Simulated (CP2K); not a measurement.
**SnH3F (SnFH3): PM6**

Aim: the vertical electron affinity of SnH3F (SnFH3) at PM6, from 2 runs. 

The results are computed with CP2K 2026.2.

3 further runs of the same task are left out: 2 that didn't finish, 1 set aside as unsound or not needed.

### 1 The molecule

SnH3F has 5 atoms, charge 0, and is taken as a singlet. As SMILES, `[H][Sn]([H])([H])[F]`. Geometry: a GFN2-xTB relaxation, a rough one for these elements and not checked as a minimum.

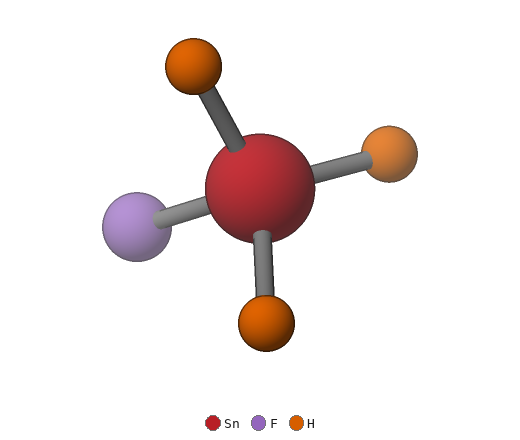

Viewed from a chosen angle; tin red, fluorine purple, hydrogen orange.

### 2 Energy and forces at PM6

molecule.inp reads:

```
&GLOBAL
 PROJECT molecule
 RUN_TYPE ENERGY_FORCE
 PRINT_LEVEL MEDIUM
&END GLOBAL

&FORCE_EVAL
 METHOD Quickstep
 &DFT
  &QS
   METHOD PM6
   EPS_DEFAULT 1.0E-10
   &SE
    &COULOMB
     CUTOFF [angstrom] 50
     RC_RANGE [angstrom] 0
    &END COULOMB
    &EXCHANGE
     CUTOFF [angstrom] 50
     RC_RANGE [angstrom] 0
    &END EXCHANGE
   &END SE
  &END QS
  &POISSON
   PERIODIC NONE
   POISSON_SOLVER ANALYTIC
  &END POISSON
  &SCF
   SCF_GUESS ATOMIC
   EPS_SCF 1.0E-07
   MAX_SCF 80
   ADDED_MOS 8
   &DIAGONALIZATION
    ALGORITHM STANDARD
   &END DIAGONALIZATION
   &MIXING
    METHOD DIRECT_P_MIXING
    ALPHA 0.4
   &END MIXING
  &END SCF
  &PRINT
   &MOMENTS
    PERIODIC F
    REFERENCE COM
    MAX_MOMENT 1
   &END MOMENTS
   &MO ON
    ENERGIES T
    OCCUPATION_NUMBERS T
    NDIGITS 6
    &EACH
     QS_SCF 0
    &END EACH
    ADD_LAST NUMERIC
   &END MO
   &HIRSHFELD OFF
   &END HIRSHFELD
  &END PRINT
 &END DFT
 &SUBSYS
  &CELL
   ABC 10.4 10.8 10.3
   PERIODIC NONE
  &END CELL
  &COORD
   SCALED T
   Sn   0.46121827   0.49995185   0.42468689
   F    0.46259615   0.49794352   0.61150922
   H    0.61716250   0.50074352   0.38864320
   H    0.38283750   0.63014074   0.39113835
   H    0.38352212   0.36985926   0.38849078
  &END COORD
 &END SUBSYS
 &PRINT
  &FORCES ON
  &END FORCES
 &END PRINT
&END FORCE_EVAL
```

The run is started by

```
$ OMP_NUM_THREADS=1 cp2k.psmp molecule.inp > molecule.out
```

The log of the run:

```text
CP2K| version string:                                       CP2K version 2026.2
[...]
 GLOBAL| Method name                                                        CP2K
[...]
 GLOBAL| Run type                                                   ENERGY_FORCE
[...]
 *** WARNING in qs_environment.F:2210 :: More added MOs requested than     ***
 *** available. The full set of unoccupied MOs will be used. Use           ***
 *** 'ADDED_MOS -1' to always use all available MOs and to get rid of this ***
[...]
                             - Atoms:                                          5
[...]
                             - Spherical basis functions:                     11
[...]
 Number of electrons:                                                         14
[...]
     1 P_Mix/Diag. 0.40E+00    0.0     0.87710690       -19.2618820370 -1.93E+01
[...]
    18 DIIS/Diag.  0.46E-07    0.0     0.00000003       -21.5087327508 -9.24E-14
  *** SCF run converged in    18 steps ***
  Core-core repulsion energy [eV]:                            376.42670898805397
  Core Hamiltonian energy [eV]:                              -976.37461752534523
  Two-electron integral energy [eV]:                           29.33105077609232
  Electronic energy [eV]:                                    -961.70909213729908
  Total energy [eV]:                                         -585.28238314924511
  Atomic reference energy [eV]:                               583.96597658242331
  Heat of formation [kcal/mol]:                               -30.35705900560350
[...]
 SE_DIPOLE| Moment [Debye]          0.03457096      -0.04573522       3.90119332
 SE_DIPOLE| Derivative [a.u.]       0.00000000       0.00000000       0.00000000
 ENERGY| Total FORCE_EVAL ( QS ) energy [hartree]            -21.508732750768484
 FORCES| Atomic forces [hartree/bohr]
 FORCES|   Atom     x               y               z               |f|
 FORCES|      1  6.21798403E-04 -3.28315958E-04 -3.29137008E-02   3.29212108E-02
 FORCES|      2  2.04164414E-04 -4.05823774E-04  4.16579456E-02   4.16604226E-02
 FORCES|      3  1.27422231E-02  5.52433336E-05 -2.94390010E-03   1.30779910E-02
 FORCES|      4 -7.01441004E-03  1.19622835E-02 -2.82780540E-03   1.41525495E-02
 FORCES|      5 -6.55377585E-03 -1.12833871E-02 -2.97253939E-03   1.33829291E-02
 FORCES| Sum    -1.38777878E-17 -1.35308431E-16  2.77555756E-17
 FORCES| Total atomic force                                       1.38821239E-16
[...]
```

It took 0.86 s on 1 thread of Intel Xeon 6975P-C (Granite Rapids), shared host; peak memory 0.18 GiB.

### 3 The doublet anion at the same level

mol.inp reads:

```
&GLOBAL
    PROJECT_NAME mol
    RUN_TYPE ENERGY_FORCE
    PRINT_LEVEL MEDIUM
&END GLOBAL

&FORCE_EVAL
    METHOD QUICKSTEP
    &DFT
        CHARGE -1
        MULTIPLICITY 2
        UKS T
        &QS
            METHOD PM6
            EPS_DEFAULT 1.0E-10
            &SE
                &COULOMB
                    CUTOFF [angstrom] 50
                    RC_RANGE [angstrom] 0
                &END COULOMB
                &EXCHANGE
                    CUTOFF [angstrom] 50
                    RC_RANGE [angstrom] 0
                &END EXCHANGE
            &END SE
        &END QS
        &POISSON
            PERIODIC NONE
            POISSON_SOLVER ANALYTIC
        &END POISSON
        &SCF
            SCF_GUESS ATOMIC
            EPS_SCF 1.0E-07
            MAX_SCF 40
            &OT
                MINIMIZER CG
                PRECONDITIONER FULL_SINGLE_INVERSE
            &END OT
            &OUTER_SCF
                EPS_SCF 1.0E-07
                MAX_SCF 10
            &END OUTER_SCF
        &END SCF
        &PRINT
            &MOMENTS
                PERIODIC F
                REFERENCE COM
                MAX_MOMENT 1
            &END MOMENTS
            &MO_CUBES
                NLUMO 3
                NHOMO -1
                WRITE_CUBE F
            &END MO_CUBES
            &HIRSHFELD OFF
            &END HIRSHFELD
        &END PRINT
    &END DFT
    &SUBSYS
        &CELL
            ABC 10.4 10.8 10.3
            PERIODIC NONE
        &END CELL
        &COORD
            SCALED T
            Sn   0.46121827   0.49995185   0.42468689
            F    0.46259615   0.49794352   0.61150922
            H    0.61716250   0.50074352   0.38864320
            H    0.38283750   0.63014074   0.39113835
            H    0.38352212   0.36985926   0.38849078
        &END COORD
    &END SUBSYS
    &PRINT
        &FORCES ON
        &END FORCES
    &END PRINT
&END FORCE_EVAL
```

The run is started by

```
$ OMP_NUM_THREADS=1 cp2k.psmp -i mol.inp > mol.out 2>&1
```

The log of the run:

```text
CP2K| version string:                                       CP2K version 2026.2
[...]
 GLOBAL| Method name                                                        CP2K
[...]
 GLOBAL| Run type                                                   ENERGY_FORCE
[...]
                             - Atoms:                                          5
[...]
                             - Spherical basis functions:                     11
[...]
 Number of electrons:                                                          8
[...]
     1 OT CG       0.80E-01    0.0     0.26424698       -19.7212953241 -1.97E+01
[...]
    15 OT CG       0.47E+00    0.0     0.00000010       -21.4574204749 -3.38E-12
  *** SCF run converged in    15 steps ***
  Core-core repulsion energy [eV]:                            376.42670898805397
  Core Hamiltonian energy [eV]:                             -1004.20647171428425
  Two-electron integral energy [eV]:                           87.78731522520322
  Electronic energy [eV]:                                    -960.31281410168265
  Total energy [eV]:                                         -583.88610511362856
  Atomic reference energy [eV]:                               583.96597658242331
  Heat of formation [kcal/mol]:                                 1.84187997247769
[...]
 SE_DIPOLE| Moment [Debye]          0.02921946      -0.05554744       5.07150130
 SE_DIPOLE| Derivative [a.u.]       0.00000000       0.00000000       0.00000000
 *** WARNING in qs_scf_post_se.F:140 :: Printing of MO cube files not ***
 *** implemented for Semi-Empirical method.                           ***
 ENERGY| Total FORCE_EVAL ( QS ) energy [hartree]            -21.457420474885630
 FORCES| Atomic forces [hartree/bohr]
 FORCES|   Atom     x               y               z               |f|
 FORCES|      1  4.64258965E-04 -2.89316481E-04 -2.74584772E-02   2.74639256E-02
 FORCES|      2  6.87698002E-04 -1.02817308E-03  9.40886626E-02   9.40967932E-02
 FORCES|      3  2.81990898E-02  2.85663608E-04 -2.22053041E-02   3.58935343E-02
 FORCES|      4 -1.49528322E-02  2.57609005E-02 -2.20391846E-02   3.70531624E-02
 FORCES|      5 -1.43982145E-02 -2.47290746E-02 -2.23856966E-02   3.63311867E-02
 FORCES| Sum    -1.24900090E-16  6.24500451E-17  2.22044605E-16
 FORCES| Total atomic force                                       2.62304875E-16
[...]
```

Run time: 1.6 s. Hardware: 1 thread of Intel Xeon 6975P-C (Granite Rapids), shared host; peak memory 0.18 GiB.

### 4 Summary of results

At PM6:

| quantity | value |
| --- | --- |
| singlet SnH3F: total energy | -21.50873 Eh |
| singlet SnH3F: dipole moment | 3.90 D |
| singlet SnH3F: HOMO energy | -11.79 eV |
| singlet SnH3F: LUMO energy | 1.47 eV |
| singlet SnH3F: HOMO–LUMO gap | 13.27 eV |
| singlet SnH3F: heat of formation at this unrelaxed shape | -30.4 kcal/mol |
| singlet SnH3F: largest force on an atom | 2.142 eV/Å |
| doublet anion: total energy | -21.45742 Eh |
| doublet anion: heat of formation at this unrelaxed shape | 1.8 kcal/mol |
| doublet anion: largest force on an atom | 4.839 eV/Å |
| vertical electron affinity (to the doublet anion) | -1.396 eV |

What this shows: The anion lies 1.40 eV (32 kcal/mol) above the neutral: the electron isn't bound at this level. The largest force (singlet SnH3F) is 2.14 eV/Å: the shape isn't a stationary point for this species at this level.
